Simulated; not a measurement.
## NiGe: single-point calculation

The run: single-point calculation of NiGe (Pm-3m, 2 atoms in the cell). Method and program: DFT, PBE, plane waves, PAW, no spin polarisation.

The structure was made by swapping elements on the sites of another compound; it need not be a known phase. Figures and captions count atoms from 1; the log counts them from 0 in places.

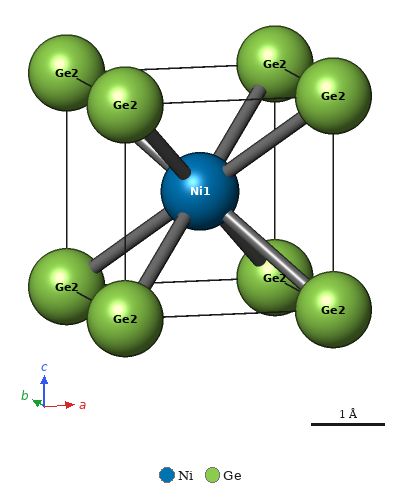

Figure 1. The input geometry (ball-and-stick view of the cell of the calculation, seen slightly off an axis; atoms are numbered from 1 in the order of the input). Near neighbours in the crystal (not all of them lie inside the picture): Ni has 8 Ge at 2.58 Å; Ge has 8 Ni at 2.58 Å.

Summary:

```csv
quantity,value
outcome,converged
space group (tolerance 0.01 Å),Pm-3m (221)
electrons treated,32
free energy,−10134.8197 eV
Fermi energy,16.151 eV
gap on the k-point mesh,none (metallic)
pressure,0.00 GPa
largest force (length of the vector),under 0.001 eV/Å
hardware,"1 thread of an x86-64 CPU, shared host"
wall time,17 s
peak memory,0.38 GiB
```

Notes:

Settings chosen away from the usual ones: scf.eigensolver.kind set to davidson. The run has no spin polarisation, so a magnetic state may lie lower.

Input file:
```yaml
crystal:
  lattice:
    - [2.976783188, 0.0, 0.0]
    - [0.0, 2.976783188, 0.0]
    - [0.0, 0.0, 2.976783188]
  atoms:
    - { symbol: Ni, position: [0.5, 0.5, 0.5] }
    - { symbol: Ge, position: [0.0, 0.0, 0.0] }
basis:
  ecutwfc: 420
kpoints:
  mp_grid: { grid: [18, 18, 18] }
hamiltonian:
  xc: pbe
scf:
  occupations: { method: gaussian, width: 0.1 }
  eigensolver: { kind: davidson }
output:
  forces: true
  eigenvalues: true
  stress: true
```

Launched with:
```bash
dft run input.yaml --threads 1 --pin off --max-ram 2560MiB --backend cpu --events-out ev --progress --plain --runs-dir out
```

The program's output:
```
Engine: dft, x86_64-unknown-linux-gnu
Pseudopotentials: kind: paw
Pseudopotential: Ni, paw, valence charge 18, recommended cutoff 420 eV (normal), Ni.paw
Pseudopotential: Ge, paw, valence charge 14, recommended cutoff 420 eV (normal), Ge.paw
Functional definition: PBE
  parameter kappa = 0.804
  parameter beta = 0.06672455060314922
  exchange = pbe_x(kappa = kappa, mu = beta*pi^2/3)
  correlation = pbe_c(beta = beta)
Crystal: 2 atoms, lattice volume = 26.378 Å³
Basis set: ecut = 420 eV, 485 PW (Γ), exchange–correlation on 40×40×40 points (8 copies of the dense FFT grid, shifted against one another)
Bands: 20, of which v1, the nominal top of the filled ones, is band 16 counted from 1 (15 counted from 0)
Symmetry: 48 space group operations
Space group: Pm-3m (ITA 221), of the structure as read, at distance tolerance 3.0e-5 Å
k-points: 220 of 5832
Non-local potential: Ni, projectors of the file, l = 0: 3, l = 1: 2, l = 2: 3, l = 3: 1
Non-local potential: Ge, projectors of the file, l = 0: 2, l = 1: 2, l = 2: 3, l = 3: 1
PAW form: soft (Blöchl's): semilocal exchange-correlation on the pseudo side does not see the compensation charge
PAW one-centre angular grid: Ni, 590 points (default); XC on 64 Gauss nodes
PAW one-centre angular grid: Ge, 590 points (default); XC on 64 Gauss nodes
Initial density: superposition of atomic densities (neutral atoms: chi_scale 0, normalization atom), corrected by the library's trained network
Initial wavefunctions: pseudopotential atomic-orbital guess
Functional: x = pbe(κ = 0.804, μ = 0.2195149727645171), c = pbe(β = 0.06672455060314922)
SCF iter   1: F=—  HF=-10134.819356 eV  |F-HF|=—  |Δ(HF+E_count)|=         —  Δρ=1.54e-3  dr2=3.38e-4  ethr=1.77e-3  ⟨swp⟩=6.3  Hψ=17931  notcnv=0
preconditioner: auto → none  [metal: Δε(μ)=0.013 eV  Ē_g=17.703 eV  σ=0.100 eV  W_gap=0.07  n_scr=6 (ndim 8)  ℏωp=35.4 eV  f_vac=0.000  D(μ)=1.07/eV (n_scr^D=6)  sad-step TF]
SCF iter   2: F=—  HF=-10134.819611 eV  |F-HF|=—  |Δ(HF+E_count)|=   2.55e-4  Δρ=9.88e-4  dr2=1.76e-4  ethr=1.06e-6  ⟨swp⟩=3.5  Hψ=10704  notcnv=0  defer=6
iter 3 solved again at ethr=1.38e-8 eV; its pass at ethr=5.49e-7 eV (dr2=4.42e-6 eV) is discarded
SCF iter   3: F=—  HF=-10134.819657 eV  |F-HF|=—  |Δ(HF+E_count)|=   4.58e-5  Δρ=1.66e-4  dr2=4.06e-6  ethr=1.38e-8  ⟨swp⟩=4.0  Hψ=18545  notcnv=0  defer=2
SCF iter   4: F=—  HF=-10134.819651 eV  |F-HF|=—  |Δ(HF+E_count)|=   5.89e-6  Δρ=7.15e-5  dr2=5.82e-7  ethr=1.27e-8  ⟨swp⟩=3.2  Hψ=9079  notcnv=0  defer=2
iter 5 did not close the SCF: its close was put off for the readings that it lacked (scf_convergence_deferred on its scf_iter line)
SCF iter   5: F=-10134.819651 eV  HF=-10134.819651 eV  |F-HF|=1.15e-8  |Δ(HF+E_count)|=   2.73e-8  Δρ=1.61e-5  dr2=3.09e-8  ethr=1.82e-9  ⟨swp⟩=3.0  Hψ=8967  notcnv=0  defer=2
SCF iter   6: F=-10134.819651 eV  HF=-10134.819651 eV  |F-HF|=7.51e-10  |Δ(HF+E_count)|=   1.41e-8  Δρ=4.10e-6  dr2=1.19e-9  ethr=9.66e-11  ⟨swp⟩=3.0  Hψ=10048  notcnv=0  defer=1
the search or the solves at the SCF's close seem to have found levels that the self-consistency loop had missed (the run counts 1). By its estimate they hold under 1e-12 electrons; where the run keeps them, the occupations were computed again with them
SCF 1 converged in 6 iterations: F = -10134.819651 eV  dr2 = 1.19e-9
  Residual-converged pass: ⟨swp⟩=3.0  Hψ=9055  notcnv=0  max |occ|·‖R‖ = 6.7e-6 eV (tolerance 6.7e-6 eV)  dr2=1.22e-9  dr2_onsite=2.95e-9  max |Δocc| = 1.1e-10
  greatest PAW one-centre occupation: 1.001 electrons in one spin orbital (limit 2), on the Ni atom at site 0 (counted from 0), in its partial waves of l = 1
SCF converged after 6 iterations
Free energy (F): -10134.819651 eV
Harris-Foulkes:  -10134.819651 eV  (|F-HF|=7.51e-10)
Internal energy: -10134.814301 eV  (E = F + TS)
E sigma→0 (E₀):  -10134.816976 eV
Entropy (-TS):   -0.005350 eV (-2.675 meV/atom)
Fermi energy:    16.151293 eV
--- Per-component energies (eV) ---
  E_band       = -371.263642
  E_kinetic    = 397.012094
  E_local      = -5654.564873  (includes V_loc(G=0)·N_el)
  E_nonlocal   = 1060.241455
  E_hartree    = 2424.543301
  E_xc         = -160.673787
  E_vxc        = -174.412493  (∫ρ·V_xc dr)
  E_paw        = -3655.333669  (= ΣΔE_a)
  E_vpaw       = -848.624338  (= ΣTr[D̂ρ^β])
  E_aug_tail   = 0.000639  (compensation charges beyond the density's cutoff)
  E_ewald      = -4546.039460
  E_smearing   = -0.005350  (= −TS)
  E_closure    = -0.000000  (closes the sum)
  Σ components = -10134.819651   (vs F -10134.819651, Δ=0.00e0)
--- Forces (eV/Å), atoms counted from 1 ---
  atom   1  Ni     0.00000000     0.00000000    -0.00000000
  atom   2  Ge    -0.00000000     0.00000000     0.00000000
  max |Σ_I F_I| component: 4.73e-30 eV/Å
--- Stress (GPa, compression-positive) ---
        0.001120       0.000000       0.000000
        0.000000       0.001120       0.000000
        0.000000       0.000000       0.001120
  P = ⅓ Tr σ = 0.0011 GPa (0.011 kbar)
--- Band table (eV; the first three rows and the last of 220) ---
  k-point 0: bands = ["-87.1256", "-47.5428", "-47.5428", "-47.5428", "-8.8155", "-8.8155", "-8.7156", "-8.7156", "-8.7156", "2.7493", "13.1752", "13.1752", "14.5812", "14.5812", "14.5812", "18.7093", "18.7093", "18.7093", "23.6436", "24.6993"]
  k-point 1: bands = ["-87.1256", "-47.5433", "-47.5428", "-47.5428", "-8.8153", "-8.8127", "-8.7165", "-8.7165", "-8.7155", "2.8009", "13.1515", "13.1840", "14.5441", "14.5441", "14.5824", "18.2591", "18.8001", "18.8001", "23.8467", "24.7121"]
  k-point 2: bands = ["-87.1255", "-47.5446", "-47.5427", "-47.5427", "-8.8146", "-8.8045", "-8.7191", "-8.7191", "-8.7151", "2.9550", "13.0549", "13.2097", "14.4432", "14.4432", "14.5858", "17.2991", "19.0619", "19.0619", "24.0656", "24.7505"]
  k-point 219: bands = ["-87.1231", "-47.5553", "-47.5553", "-47.5553", "-8.7830", "-8.7830", "-8.7830", "-8.6609", "-8.6609", "11.3627", "11.3627", "11.3627", "12.0610", "15.0719", "15.0719", "18.3841", "18.3841", "18.3841", "18.5001", "18.5001"]
```

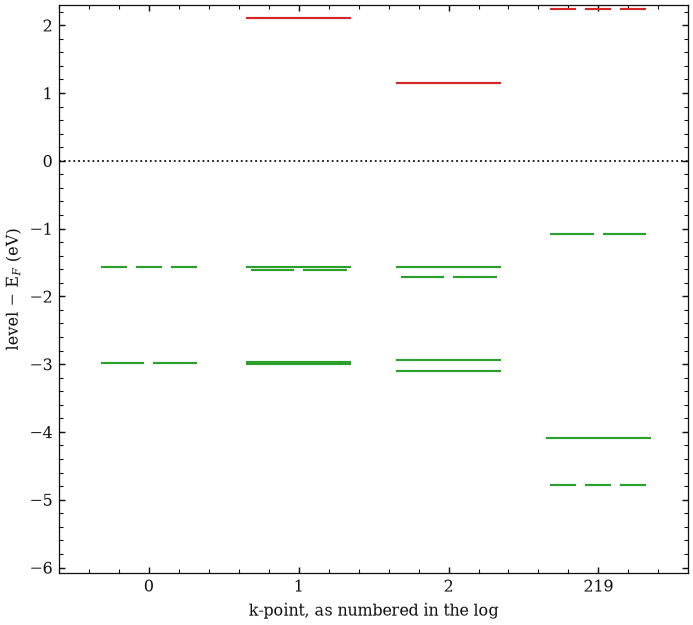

Figure 2. Kohn–Sham levels near the Fermi level (dotted) at the few k-points that the log prints; levels within 0.02 eV of each other stand side by side. The system is metallic on the full mesh.
